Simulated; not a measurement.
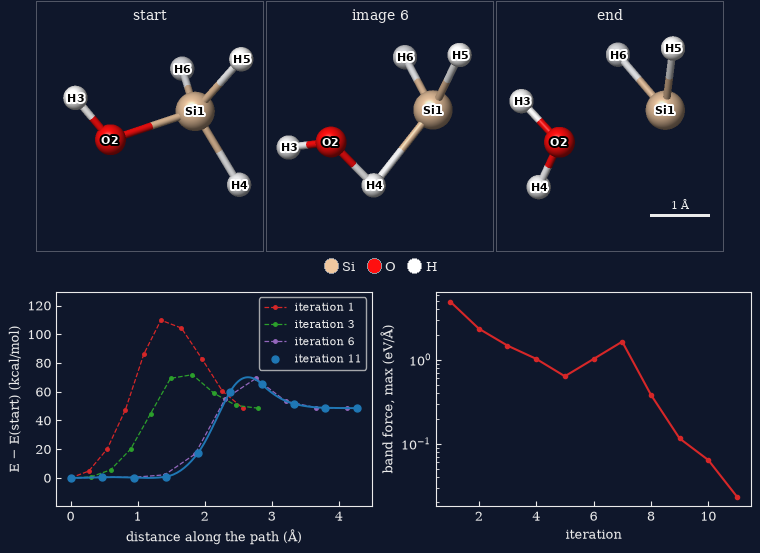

A nudged-elastic-band calculation for SiH$_{4}$O. Images are numbered from 0 (start) to 9 (end). The plot follows the band through its iterations. The picture is a ball-and-stick view, seen at a tilt.

These are results of RKS PBE0/cc-pVDZ, not measurements. Settings: 8 movable images; no climbing image; force threshold 0.05 eV/Å; iteration limit 60; starting path through a guess of the saddle point.

Question: How did the profile develop, and is the result final?

Answer: The run is converged, with reservations. The band converged in 11 iterations. The largest component of the band force went from 5 to 0.024 eV/Å. No image climbed, so unless symmetry puts the highest image on the saddle point, the true maximum along this path can be higher. The first iteration put the highest image at 109.9 kcal/mol. The highest point, image 6, lies 65.3 kcal/mol above the start and 16.7 kcal/mol above the end; the end is at +48.6 kcal/mol relative to the start.

The run took 35 s on 1 thread of AMD EPYC 9R45 96-Core Processor (Zen 5) (shared host), peak memory 0.12 GiB.
